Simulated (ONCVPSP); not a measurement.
# Run report: Fe, pseudopotential generation

- system: iron (Fe, Z = 26), core [Ar], reference valence 3d6 4s1 (an ion of charge +1), valence charge 8.
- method: ONCV potential, PBE, scalar-relativistic, made with ONCVPSP 4.0.1

**Input file**
```
# ATOM AND REFERENCE CONFIGURATION
# atsym  z   nc   nv     iexc    psfile
  Fe 26.00    5    2        4      upf
#
#   n    l    f
    1    0    2.00
    2    0    2.00
    2    1    6.00
    3    0    2.00
    3    1    6.00
    3    2    6.00
    4    0    1.00
#
# PSEUDOPOTENTIAL AND OPTIMIZATION
# lmax
    2
#
#   l,   rc,      ep,       ncon, nbas, qcut
    0    2.35    0.00    4    8    2.70
    1    2.05    0.46    4    7    4.50
    2    1.50    0.00    4    9    9.30
#
# LOCAL POTENTIAL
# lloc, lpopt,  rc(5),   dvloc0
    4    2    1.35    4.00
#
# VANDERBILT-KLEINMAN-BYLANDER PROJECTORs
# l, nproj, debl
    0    2    1.00
    1    2    0.50
    2    2    1.50
#
# MODEL CORE CHARGE
# icmod, fcfact, rcfact
    3    4.50    1.10
#
# LOG DERIVATIVE ANALYSIS
# epsh1, epsh2, depsh
   -2.00    5.00    0.02
#
# OUTPUT GRID
# rlmax, drl
    6.00    0.01
#
# TEST CONFIGURATIONS
# ncnf
    4
# nvcnf
#   n    l    f
    2
    3    2    6.00
    4    0    2.00
#
    2
    3    2    6.00
    4    0    0.00
#
    2
    3    2    5.00
    4    0    0.00
#
    3
    3    2    6.00
    4    0    0.00
    4    1    2.00
#
```

Hardware: 1 CPU thread, shared host.

Launched with:
```bash
oncvpsp.x < Fe.dat > Fe.out
```

**Log (extracts)**
```
ONCVPSP  (Optimized Norm-Conservinng Vanderbilt PSeudopotential)
scalar-relativistic version 4.0.1

#   n    l    f        energy (Ha)
    1    0    2.00    -2.5752144E+02
    2    0    2.00    -3.0433096E+01
    2    1    6.00    -2.5976995E+01
    3    0    2.00    -3.7684137E+00
    3    1    6.00    -2.5203534E+00
    3    2    6.00    -5.8637748E-01
    4    0    1.00    -4.5307640E-01

Reference configufation results
  iterations    27
  all-electron total energy (Ha)   -1.27212896D+03

Begin loop to  construct optimized pseudo wave functions
and semi-local pseudopoentials for all angular momenta

   Wellstate for l =  0  n =  5
     eigenvalue =   0.5469
     asymptotic potential =   1.0469
     half-point radius =  3.8293

Calculating optimized projector #   1

 for l=   0

    Fraction of norm inside rc  0.403072
    Optimizing pswf for qcut=   2.69 a_B^-1,  ecut=   3.63 Ha
    Residual kinetic energy error=  2.16D-03 Ha

    Energy error per electron        Cutoff
         Ha          eV             Ha
         0.01000     0.27211        2.47
         0.00100     0.02721        5.50
         0.00010     0.00272       26.44
         0.00001     0.00027       32.33

Calculating optimized projector #   2

 for l=   0

    Fraction of norm inside rc  0.234469
    Optimizing pswf for qcut=   2.69 a_B^-1,  ecut=   3.63 Ha
    Residual kinetic energy error=  1.32D-02 Ha

    Energy error per electron        Cutoff
         Ha          eV             Ha
         0.01000     0.27211        3.75
         0.00100     0.02721        7.99
         0.00010     0.00272       20.38
         0.00001     0.00027       39.51

WARNING wellstate: moderately localized bound state found for n= 4 l=  1
WARNING scattering state with energy  0.05000000
WARNING will be used for the first projector

   Wellstate for l =  1  n =  5
     eigenvalue =   0.0500
     asymptotic potential =   0.5500
     half-point radius =  9.1915

   Wellstate for l =  1  n =  5
     eigenvalue =   0.5500
     asymptotic potential =   1.0500
     half-point radius =  4.4901

Calculating optimized projector #   1

 for l=   1

    Fraction of norm inside rc  0.081783
    Optimizing pswf for qcut=   4.50 a_B^-1,  ecut=  10.11 Ha
    Residual kinetic energy error=  7.89D-05 Ha

    Energy error per electron        Cutoff
         Ha          eV             Ha
         0.01000     0.27211        1.12
         0.00100     0.02721        3.66
         0.00010     0.00272        8.77
         0.00001     0.00027       32.49

Calculating optimized projector #   2

 for l=   1

    Fraction of norm inside rc  0.172676
    Optimizing pswf for qcut=   4.50 a_B^-1,  ecut=  10.11 Ha
    Residual kinetic energy error=  1.50D-03 Ha

    Energy error per electron        Cutoff
         Ha          eV             Ha
         0.01000     0.27211        5.34
         0.00100     0.02721       11.41
         0.00010     0.00272       42.02
         0.00001     0.00027       50.46

   Wellstate for l =  2  n =  5
     eigenvalue =   0.9136
     asymptotic potential =   1.4136
     half-point radius =  4.6787

Calculating optimized projector #   1

 for l=   2

    Fraction of norm inside rc  0.790398
    Optimizing pswf for qcut=   9.30 a_B^-1,  ecut=  43.26 Ha
    Residual kinetic energy error=  7.41D-05 Ha

    Energy error per electron        Cutoff
         Ha          eV             Ha
         0.01000     0.27211       32.29
         0.00100     0.02721       37.65
         0.00010     0.00272       43.28
         0.00001     0.00027      127.69

Calculating optimized projector #   2

 for l=   2

    Fraction of norm inside rc  0.060235
    Optimizing pswf for qcut=   9.30 a_B^-1,  ecut=  43.26 Ha
    Residual kinetic energy error=  7.84D-05 Ha

    Energy error per electron        Cutoff
         Ha          eV             Ha
         0.01000     0.27211       29.80
         0.00100     0.02721       36.97
         0.00010     0.00272       42.98
         0.00001     0.00027       86.61

Construct Vanderbilt / Kleinmman-Bylander projectors

B matrix Hermiticity error, ll=   0
   1   2    4.6792E-05

  Orthonormal projector coefficients  2.7807E+00  8.1931E-01

B matrix Hermiticity error, ll=   1
   1   2   -1.2126E-05

  Orthonormal projector coefficients -8.6224E+00  1.2168E+00

B matrix Hermiticity error, ll=   2
   1   2   -1.1056E-04

  Orthonormal projector coefficients -1.3671E+01 -4.4422E+00

Model core correction analysis
  based on d2Exc/dn_idn_j

d2excae - all-electron derivatives

   -2.633590D-02   -9.374847D-03
   -9.371761D-03   -4.252171D-02

d2excps - pseudofunction derivatives with no core correction

   -4.924752D-02   -1.104035D-02
   -1.103340D-02   -4.606546D-02

rms 2nd derivative error    1.165156E-02

rmatch, rhocmatch    1.2608    2.0890

Teter function model core charge with specified parameters

d2excps - pseudofunction derivatives with core correction

   -4.142295D-02   -1.063715D-02
   -1.063098D-02   -4.547600D-02

rms 2nd derivative error    7.738313E-03

Pseudoatom total energy  -20.199125

Diagnostic tests using Vanderbilt-Kleinman-Bylander pseudopotentials
  1 or more projectors used as specified by nproj input data

   l    rcore       rmatch      e in        delta e   norm test  slope test

   0   2.3628758   2.4346178  -0.4530764  -0.0000008   1.0000206   1.0000373
   0   2.3628758   2.4346178   0.5469236   0.0000001   1.0001148   1.0001148

   1   2.0591469   2.1216671   0.0500000   0.0000045   1.0001059   1.0001059
run_diag: lschvkbbe ERROR   2   2   1  60  5.49999993E-01  5.03789555E-01
   1   2.0591469   2.1216671   0.5500000  -0.0462104   0.0499132   0.0572640

   2   1.5086633   1.5544696  -0.5863775  -0.0000022   1.0001044   1.0001146
   2   1.5086633   1.5544696   0.9136225   0.0000146   1.0001921   1.0001921

 Testing for bound ghosts
   n   l    E NL Schr. Eq   E Basis Diag.   E Cutoff

   1   0       -0.453077       -0.451577     46.71

       1                       -1.699588     51.95  WARNING - GHOST(-)
   2   1       -0.269653       -0.246717     51.95

   3   2       -0.586380       -0.584682    194.81

 Testing for highly-localized positive-energy ghosts
       l    <radius>/rc     E Basis Diag.   E Cutoff

Test configuration 0

   n   l     f        eae           eps        diff
   1   0  2.0000 -257.52143923
   2   0  2.0000  -30.43309633
   2   1  6.0000  -25.97699549
   3   0  2.0000   -3.76841372
   3   1  6.0000   -2.52035344
   3   2  6.0000   -0.58637748   -0.58637970   -2.22D-06
   4   0  1.0000   -0.45307640   -0.45307724   -8.34D-07

    Total energies and differences
      AE_ref= -1.27212896D+03  AE_tst= -1.27212896D+03  dif=  0.00D+00
      PS_ref= -2.01991254D+01  PS_tst= -2.01991254D+01  dif=  1.57D-12
      PSP excitation error= -1.57D-12

Test configuration 1

   n   l     f        eae           eps        diff
   1   0  2.0000 -257.20572988
   2   0  2.0000  -30.12438750
   2   1  6.0000  -25.66770032
   3   0  2.0000   -3.45509099
   3   1  6.0000   -2.20653441
   3   2  6.0000   -0.27580115   -0.27685531   -1.05D-03
   4   0  2.0000   -0.19448241   -0.19493897   -4.57D-04

    Total energies and differences
      AE_ref= -1.27212896D+03  AE_tst= -1.27244976D+03  dif= -3.21D-01
      PS_ref= -2.01991254D+01  PS_tst= -2.05203399D+01  dif= -3.21D-01
      PSP excitation error=  4.16D-04

Test configuration 2

   n   l     f        eae           eps        diff
   1   0  2.0000 -257.89188151
   2   0  2.0000  -30.79313517
   2   1  6.0000  -26.33789794
   3   0  2.0000   -4.13325749
   3   1  6.0000   -2.88533696
   3   2  6.0000   -0.94508788   -0.94173148    3.36D-03

    Total energies and differences
      AE_ref= -1.27212896D+03  AE_tst= -1.27153351D+03  dif=  5.95D-01
      PS_ref= -2.01991254D+01  PS_tst= -1.96052840D+01  dif=  5.94D-01
      PSP excitation error=  1.61D-03

Test configuration 3

   n   l     f        eae           eps        diff
   1   0  2.0000 -258.60395753
   2   0  2.0000  -31.52836909
   2   1  6.0000  -27.07108001
   3   0  2.0000   -4.82036848
   3   1  6.0000   -3.56325652
   3   2  5.0000   -1.58812892   -1.59335393   -5.23D-03

    Total energies and differences
      AE_ref= -1.27212896D+03  AE_tst= -1.27027584D+03  dif=  1.85D+00
      PS_ref= -2.01991254D+01  PS_tst= -1.83472601D+01  dif=  1.85D+00
      PSP excitation error=  1.26D-03

Test configuration 4

   n   l     f        eae           eps        diff
   1   0  2.0000 -257.32593245
   2   0  2.0000  -30.23772095
   2   1  6.0000  -25.78140785
   3   0  2.0000   -3.57477967
   3   1  6.0000   -2.32647700
   3   2  6.0000   -0.39099420   -0.39183587   -8.42D-04
   4   1  2.0000   -0.10149265   -0.10155237   -5.97D-05

    Total energies and differences
      AE_ref= -1.27212896D+03  AE_tst= -1.27213902D+03  dif= -1.01D-02
      PS_ref= -2.01991254D+01  PS_tst= -2.02092892D+01  dif= -1.02D-02
      PSP excitation error=  1.01D-04
```

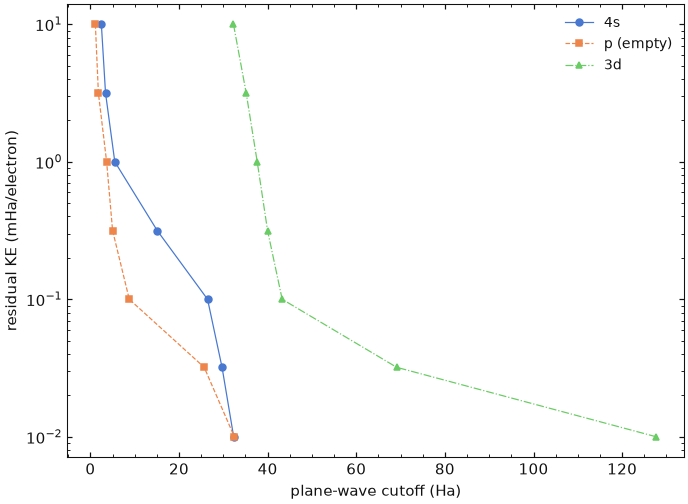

Residual kinetic energy of the pseudo-waves (the first of each channel, and further valence shells) beyond the plane-wave cutoff, as the generator prints it.

- Hardest wave at 1 mHa per electron: 3d, with rc = 1.50 bohr and qcut = 9.3 1/bohr. The optimisation minimises, but can't always remove, the kinetic energy above qcut²/2 = 43.2 Ha, and a larger rc would as a rule soften the wave at some cost in transferability.
- Cutoffs for the occupied states: 38 Ha for 1 mHa and 43 Ha for 0.1 mHa per electron. The first is set by 3d.
- Cutoffs for 1 mHa per electron: 3d: 38 Ha; 4s: 5.5 Ha; p (empty): 3.7 Ha. The potential isn't sound: its ghost test gives GHOST(-) flagged for p at -46.2 eV; no localised positive-energy state flagged.

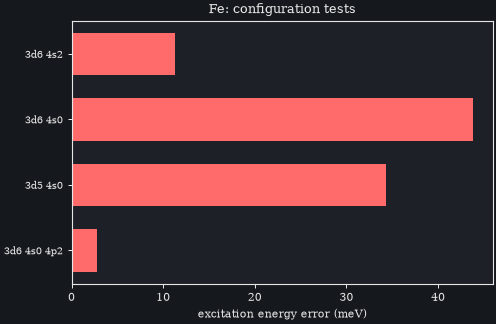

Errors, all-electron minus pseudo, of the energies of valence configurations relative to the unpolarised reference 3d6 4s1.

- Worst configuration: 3d6 4s0 (charge +2): the error is +44 meV on an all-electron energy of +16.20 eV relative to the reference, or 0.27 %.
- Errors in meV: 3d6 4s2: +11; 3d6 4s0: +44; 3d5 4s0: +34; 3d6 4s0 4p2: +2.7.
- Configurations within 10 meV and within 50 meV: 1 and 4 of 4.

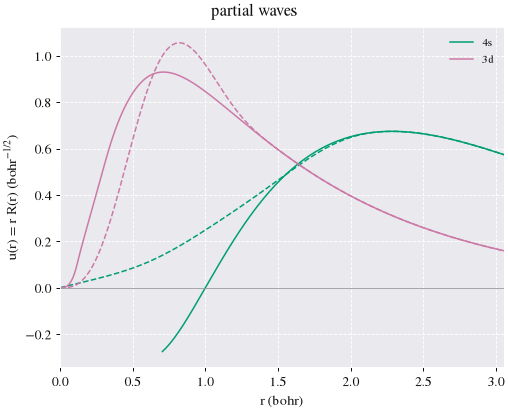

All-electron valence functions (solid) with their pseudo partners (dashed). The innermost oscillations of some all-electron curves aren't drawn. Reference configuration 3d6 4s1.

- Matching radii: 4s at 2.35 bohr; 3d at 1.50 bohr. The curves merge smoothly, so the plot gives these only roughly.
- Nodes of the pseudo-waves: 4s has no node; 3d has no node.
- Cutoffs needed: 38 Ha (loose) and 43 Ha (tight), as the cutoffs at which the residual kinetic energy of the hardest occupied pseudo-wave falls to 1 and 0.1 mHa per electron.

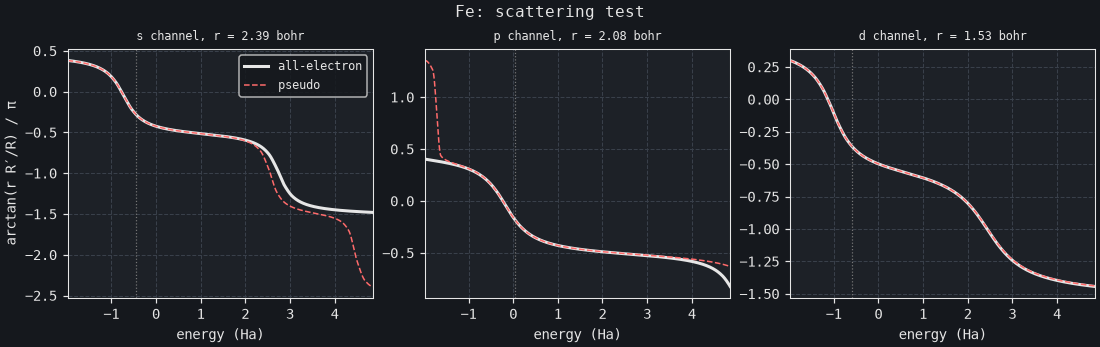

Unwrapped phase arctan(r R′/R) in units of π against energy, all-electron (solid) and pseudo (dashed); the pseudo phase is matched to the all-electron one at the reference energy. Here R(r) is the radial function. A near-vertical step is a level narrower than the spacing of the points behind the curves. The dotted line marks the reference energy of the channel. Not drawn: f: not judged.

- Ghost states: Going away from the reference energies, the phases part by more than π/2 in: s at about 4.4 Ha (above its reference energy, pseudo phase lower); p at about -1.7 Ha (below its reference energy, pseudo phase higher, at the flagged ghost). Such a step is either a state that only one of the two atoms has or an ordinary level shifted in energy. The separate test gives: GHOST(-) flagged for p at -46.2 eV; no localised positive-energy state flagged.
- Range over which the phases agree within 0.05 rad: s: up to about 2.1 Ha; p: between about -1.4 and 3.8 Ha; d: over the whole range drawn.

**Summary**

- outcome: generated, with a ghost state
- cutoffs needed: 38 Ha and 43 Ha (the cutoffs at which the residual kinetic energy of the hardest occupied pseudo-wave falls to 1 and 0.1 mHa per electron)
- ghost test: GHOST(-) flagged for p at -46.2 eV; no localised positive-energy state flagged
- largest excitation error: +44 meV (all-electron minus pseudo) for 3d6 4s0, out of 4 test configurations
- rms error of d²Exc/dni dnj: 11.65 mHa without and 7.74 mHa with the model core
- range over which the phases arctan(r R′/R) at the test radius agree within 0.05 rad (a looser test near the poles than one of phase shifts): s: up to about 2.1 Ha; p: between about -1.4 and 3.8 Ha; d: over the whole range computed; f: not judged, local potential alone
- wall time: 4.5 s

**Notes**

The potential has a bound ghost state, so it can't be used as it stands. Warnings of the program, in the generation or the tests: wellstate: moderately localized bound state found for n= 4 l= 1.
